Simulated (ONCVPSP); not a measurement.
**Pseudopotential generation, with input and output: Si**

Silicon (Si, Z = 14), core [He], reference valence 2s2 2p6 3s1 (an ion of charge +3), valence charge 12. Computed at this level: ONCV potential, PBEsol, non-relativistic, made with ONCVPSP 4.0.1.

### Summary

- outcome: generated
- cutoffs needed: 142 Ha and 166 Ha (the cutoffs at which the residual kinetic energy of the hardest occupied pseudo-wave falls to 1 and 0.1 mHa per electron)
- ghost test: no bound ghost flagged; no localised positive-energy state flagged
- largest excitation error: +0.8 meV (all-electron minus pseudo) for 2s2 2p6 3s2 3p2, out of 4 test configurations
- rms error of d²Exc/dni dnj: 2.55 mHa without and 2.63 mHa with the model core
- range over which the phases arctan(r R′/R) at the test radius agree within 0.05 rad (a looser test near the poles than one of phase shifts): s: over the whole range computed; p: over the whole range computed; d: over the whole range computed; f: not judged, local potential alone
- hardware: 1 CPU thread, shared host
- wall time: 4.4 s

### Remarks

Warnings of the program, in the generation or the tests: wellstate: negative energy specified for n= 3 l= 1.

### Input
```
# ATOM AND REFERENCE CONFIGURATION
# atsym  z   nc   nv     iexc    psfile
  Si 14.00    1    3  -116133      upf
#
#   n    l    f
    1    0    2.00
    2    0    2.00
    2    1    6.00
    3    0    1.00
#
# PSEUDOPOTENTIAL AND OPTIMIZATION
# lmax
    2
#
#   l,   rc,      ep,       ncon, nbas, qcut
    0    0.75    0.00    5    8   14.80
    1    0.75    0.00    4    7   19.60
    2    0.65    0.03    4    8   15.40
#
# LOCAL POTENTIAL
# lloc, lpopt,  rc(5),   dvloc0
    4    5    0.45   -1.50
#
# VANDERBILT-KLEINMAN-BYLANDER PROJECTORs
# l, nproj, debl
    0    3    3.70
    1    2    3.70
    2    1    3.40
#
# MODEL CORE CHARGE
# icmod, fcfact, rcfact
    3    2.50    1.00
#
# LOG DERIVATIVE ANALYSIS
# epsh1, epsh2, depsh
   -8.00    5.00    0.04
#
# OUTPUT GRID
# rlmax, drl
    6.00    0.01
#
# TEST CONFIGURATIONS
# ncnf
    4
# nvcnf
#   n    l    f
    4
    2    0    2.00
    2    1    6.00
    3    0    2.00
    3    1    2.00
#
    4
    2    0    2.00
    2    1    6.00
    3    0    2.00
    3    1    1.00
#
    3
    2    0    2.00
    2    1    6.00
    3    0    2.00
#
    4
    2    0    2.00
    2    1    6.00
    3    0    2.00
    3    1    1.50
#
```

The log's header says scalar-relativistic, as this program prints it for non-relativistic runs too.

Launched with:
```bash
oncvpspnr.x < Si.dat > Si.out
```

### The program's output (extracts)
```
ONCVPSP  (Optimized Norm-Conservinng Vanderbilt PSeudopotential)
scalar-relativistic version 4.0.1

#   n    l    f        energy (Ha)
    1    0    2.00    -6.6707596E+01
    2    0    2.00    -6.4238059E+00
    2    1    6.00    -4.8457058E+00
    3    0    1.00    -1.4433228E+00

Reference configufation results
  iterations    25
  all-electron total energy (Ha)   -2.86552971D+02

Begin loop to  construct optimized pseudo wave functions
and semi-local pseudopoentials for all angular momenta

   Wellstate for l =  0  n =  5
     eigenvalue =   2.2567
     asymptotic potential =   2.7567
     half-point radius =  1.9615

Calculating optimized projector #   1

 for l=   0

    Fraction of norm inside rc  0.798337
    Optimizing pswf for qcut=  14.77 a_B^-1,  ecut= 109.11 Ha
    Residual kinetic energy error=  2.32D-04 Ha

    Energy error per electron        Cutoff
         Ha          eV             Ha
         0.01000     0.27211       71.58
         0.00100     0.02721       94.59
         0.00010     0.00272      166.29
         0.00001     0.00027      296.19

Calculating optimized projector #   2

 for l=   0

    Fraction of norm inside rc  0.050299
    Optimizing pswf for qcut=  14.77 a_B^-1,  ecut= 109.11 Ha
    Residual kinetic energy error=  5.98D-05 Ha

    Energy error per electron        Cutoff
         Ha          eV             Ha
         0.01000     0.27211       47.84
         0.00100     0.02721       81.65
         0.00010     0.00272      104.24
         0.00001     0.00027      178.42

Calculating optimized projector #   3

 for l=   0

    Fraction of norm inside rc  0.010394
    Optimizing pswf for qcut=  14.77 a_B^-1,  ecut= 109.11 Ha
    Residual kinetic energy error=  2.97D-05 Ha

    Energy error per electron        Cutoff
         Ha          eV             Ha
         0.01000     0.27211       17.72
         0.00100     0.02721       70.57
         0.00010     0.00272       97.67
         0.00001     0.00027      121.02

WARNING wellstate: negative energy specified for n= 3 l=  1
WARNING scattering state with energy  0.25000000
WARNING will be used for the first projector

   Wellstate for l =  1  n =  5
     eigenvalue =   0.2500
     asymptotic potential =   0.7500
     half-point radius =  4.6718

Calculating optimized projector #   1

 for l=   1

    Fraction of norm inside rc  0.813326
    Optimizing pswf for qcut=  19.62 a_B^-1,  ecut= 192.52 Ha
    Residual kinetic energy error=  1.12D-06 Ha

    Energy error per electron        Cutoff
         Ha          eV             Ha
         0.01000     0.27211      117.08
         0.00100     0.02721      142.22
         0.00010     0.00272      162.29
         0.00001     0.00027      177.64

Calculating optimized projector #   2

 for l=   1

    Fraction of norm inside rc  0.011634
    Optimizing pswf for qcut=  19.62 a_B^-1,  ecut= 192.52 Ha
    Residual kinetic energy error=  2.78D-07 Ha

    Energy error per electron        Cutoff
         Ha          eV             Ha
         0.01000     0.27211       75.91
         0.00100     0.02721      112.29
         0.00010     0.00272      141.57
         0.00001     0.00027      164.64

   Wellstate for l =  2  n =  4
     eigenvalue =   0.0300
     asymptotic potential =   0.5300
     half-point radius =  3.0364

Calculating optimized projector #   1

 for l=   2

    Fraction of norm inside rc  0.006592
    Optimizing pswf for qcut=  15.38 a_B^-1,  ecut= 118.27 Ha
    Residual kinetic energy error=  6.51D-06 Ha

    Energy error per electron        Cutoff
         Ha          eV             Ha
         0.01000     0.27211       20.91
         0.00100     0.02721       50.29
         0.00010     0.00272       83.48
         0.00001     0.00027      112.65

Construct Vanderbilt / Kleinmman-Bylander projectors

B matrix Hermiticity error, ll=   0
   1   2    2.1457E-09
   1   3    2.8682E-09
   2   3    1.8482E-10

  Orthonormal projector coefficients  9.0698E+01  2.3806E+01  3.8857E+00

B matrix Hermiticity error, ll=   1
   1   2   -3.1034E-09

  Orthonormal projector coefficients -1.0938E+01 -3.6749E+00

Model core correction analysis
  based on d2Exc/dn_idn_j

d2excae - all-electron derivatives

   -8.320208D-02   -7.595534D-02   -7.653762D-03
   -7.595647D-02   -8.332596D-02   -8.225336D-03
   -7.644422D-03   -8.216646D-03   -9.312888D-02

d2excps - pseudofunction derivatives with no core correction

   -8.167098D-02   -8.090060D-02   -7.611449D-03
   -8.090123D-02   -8.592464D-02   -8.702573D-03
   -7.601862D-03   -8.693922D-03   -9.313554D-02

rms 2nd derivative error    2.548700E-03

rmatch, rhocmatch    0.1864  128.2057

Teter function model core charge with specified parameters

d2excps - pseudofunction derivatives with core correction

   -8.014472D-02   -8.072299D-02   -7.411198D-03
   -8.072301D-02   -8.595605D-02   -8.679443D-03
   -7.401770D-03   -8.670812D-03   -9.310927D-02

rms 2nd derivative error    2.629866E-03

Pseudoatom total energy  -98.853686

Diagnostic tests using Vanderbilt-Kleinman-Bylander pseudopotentials
  1 or more projectors used as specified by nproj input data

   l    rcore       rmatch      e in        delta e   norm test  slope test

   0   0.7514185   0.7742332  -6.4238059   0.0000000   1.0000000   1.0000000
   0   0.7514185   0.7742332  -1.4433228   0.0000000   1.0000000   1.0000000
   0   0.7514185   0.7742332   2.2566772   0.0000000   1.0000000   1.0000000

   1   0.7514185   0.7742332  -4.8457058  -0.0000005   0.9999999   0.9999998
   1   0.7514185   0.7742332   0.2500000   0.0000000   1.0000000   1.0000000

   2   0.6509241   0.6706876   0.0300000  -0.0000002   1.0000000   1.0000000

 Testing for bound ghosts
   n   l    E NL Schr. Eq   E Basis Diag.   E Cutoff

   1   0       -6.423806       -6.423130    617.74
   2   0       -1.443323       -0.721322    617.74

   2   1       -4.845706       -4.844112    394.01

   3   2       -0.722345        0.657361    601.88

 Testing for highly-localized positive-energy ghosts
       l    <radius>/rc     E Basis Diag.   E Cutoff

Test configuration 0

   n   l     f        eae           eps        diff
   1   0  2.0000  -66.70759590
   2   0  2.0000   -6.42380588   -6.42380588    0.00D+00
   2   1  6.0000   -4.84570583   -4.84570631   -4.79D-07
   3   0  1.0000   -1.44332278   -1.44332278    0.00D+00

    Total energies and differences
      AE_ref= -2.86552971D+02  AE_tst= -2.86552971D+02  dif=  0.00D+00
      PS_ref= -9.88536861D+01  PS_tst= -9.88536861D+01  dif=  0.00D+00
      PSP excitation error=  0.00D+00

Test configuration 1

   n   l     f        eae           eps        diff
   1   0  2.0000  -65.32565120
   2   0  2.0000   -5.08881220   -5.08839824    4.14D-04
   2   1  6.0000   -3.50796607   -3.50868941   -7.23D-04
   3   0  2.0000   -0.39410667   -0.39406280    4.39D-05
   3   1  2.0000   -0.14943159   -0.14945093   -1.93D-05

    Total energies and differences
      AE_ref= -2.86552971D+02  AE_tst= -2.88667127D+02  dif= -2.11D+00
      PS_ref= -9.88536861D+01  PS_tst= -1.00967871D+02  dif= -2.11D+00
      PSP excitation error=  2.93D-05

Test configuration 2

   n   l     f        eae           eps        diff
   1   0  2.0000  -65.68128127
   2   0  2.0000   -5.43767533   -5.43728355    3.92D-04
   2   1  6.0000   -3.85739894   -3.85784821   -4.49D-04
   3   0  2.0000   -0.69594101   -0.69591221    2.88D-05
   3   1  1.0000   -0.42769116   -0.42771903   -2.79D-05

    Total energies and differences
      AE_ref= -2.86552971D+02  AE_tst= -2.88383289D+02  dif= -1.83D+00
      PS_ref= -9.88536861D+01  PS_tst= -1.00684007D+02  dif= -1.83D+00
      PSP excitation error=  3.66D-06

Test configuration 3

   n   l     f        eae           eps        diff
   1   0  2.0000  -66.13012225
   2   0  2.0000   -5.87115957   -5.87079707    3.62D-04
   2   1  6.0000   -4.29204759   -4.29194569    1.02D-04
   3   0  2.0000   -1.04480700   -1.04478189    2.51D-05

    Total energies and differences
      AE_ref= -2.86552971D+02  AE_tst= -2.87796188D+02  dif= -1.24D+00
      PS_ref= -9.88536861D+01  PS_tst= -1.00096888D+02  dif= -1.24D+00
      PSP excitation error= -1.50D-05

Test configuration 4

   n   l     f        eae           eps        diff
   1   0  2.0000  -65.49079890
   2   0  2.0000   -5.25152211   -5.25111743    4.05D-04
   2   1  6.0000   -3.67089395   -3.67151078   -6.17D-04
   3   0  2.0000   -0.53782348   -0.53778796    3.55D-05
   3   1  1.5000   -0.28148797   -0.28151434   -2.64D-05

    Total energies and differences
      AE_ref= -2.86552971D+02  AE_tst= -2.88560053D+02  dif= -2.01D+00
      PS_ref= -9.88536861D+01  PS_tst= -1.00860786D+02  dif= -2.01D+00
      PSP excitation error=  1.76D-05
```

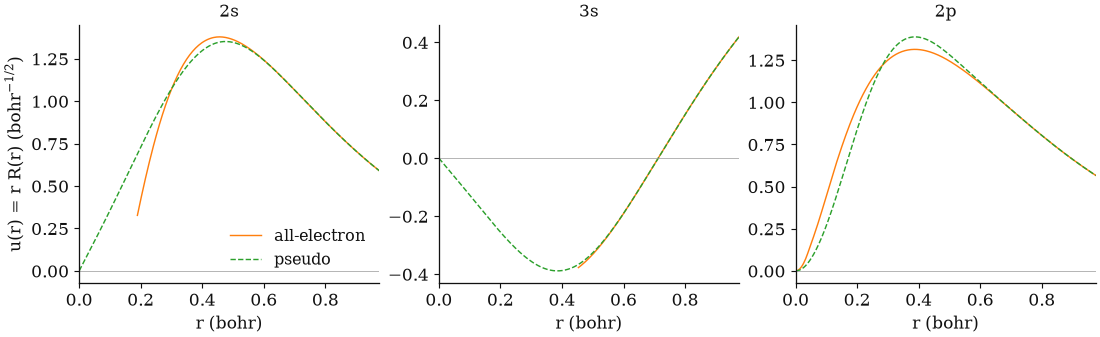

Fig. 1: All-electron valence functions (solid) with their pseudo partners (dashed). The innermost oscillations of some all-electron curves aren't drawn. Reference configuration 2s2 2p6 3s1.

- Matching radii: 2s at 0.75 bohr; 3s at 0.75 bohr; 2p at 0.75 bohr. The curves merge smoothly, so the plot gives these only roughly.
- Nodes of the pseudo-waves: 2s has no node; 3s has a node at about 0.7 bohr; 2p has no node. A node in 3s is expected, since a lower shell of the same l is also in the valence and the two must stay orthogonal.

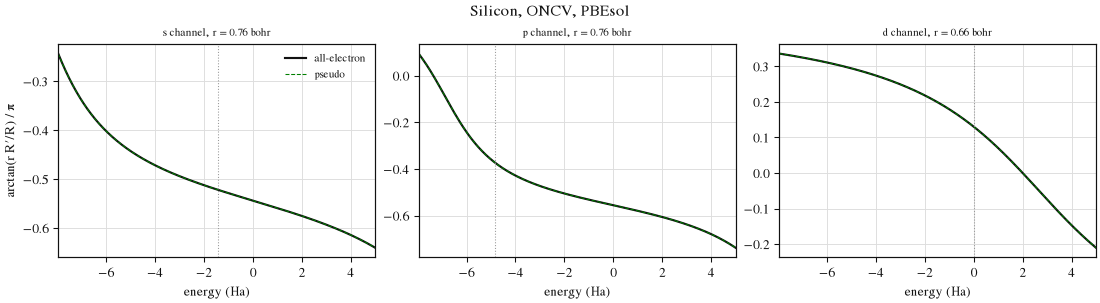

Fig. 2: Unwrapped phase arctan(r R′/R) in units of π against energy, all-electron (solid) and pseudo (dashed); the pseudo phase is matched to the all-electron one at the reference energy. Here R(r) is the radial function. The dotted line marks the reference energy of the channel. Not drawn: f: not judged.

- Ghost states: the plot shows none: the two phases stay within 0.01 rad of each other in all channels drawn. The separate test gives: no bound ghost flagged; no localised positive-energy state flagged.
- Range over which the phases agree within 0.05 rad: s: over the whole range drawn; p: over the whole range drawn; d: over the whole range drawn.

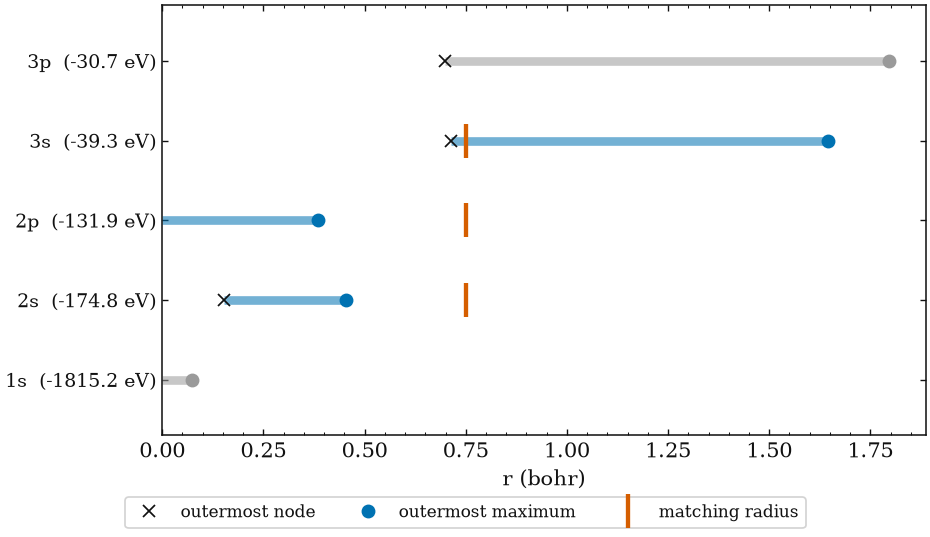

Fig. 3: Outer shells of the all-electron reference atom: each bar runs from the outermost node (or the nucleus) to the outermost maximum of u(r); the tick is the radius chosen for the pseudo-wave. Shells without a tick have no pseudo-wave of their own. Levels, nodes and maxima are from ld1.x, non-relativistic.

- Radii against the shells: 2s: 0.75 bohr, outside the maximum; 2p: 0.75 bohr, outside the maximum; 3s: 0.75 bohr, between node and maximum.

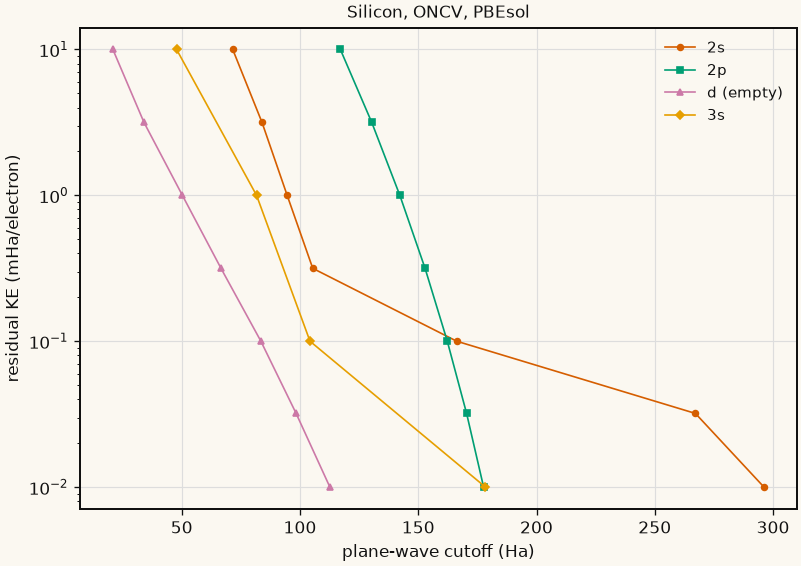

Fig. 4: Residual kinetic energy of the pseudo-waves (the first of each channel, and further valence shells) beyond the plane-wave cutoff, as the generator prints it.

- Hardest wave at 1 mHa per electron: 2p, with rc = 0.75 bohr and qcut = 19.6 1/bohr. The optimisation minimises, but can't always remove, the kinetic energy above qcut²/2 = 192.1 Ha, and a larger rc would as a rule soften the wave at some cost in transferability.
- Cutoffs for 1 mHa per electron: 2p: 142 Ha; 2s: 95 Ha; 3s: 82 Ha; d (empty): 50 Ha.
- Cutoffs for the occupied states: 142 Ha for 1 mHa and 166 Ha for 0.1 mHa per electron. The first is set by 2p.
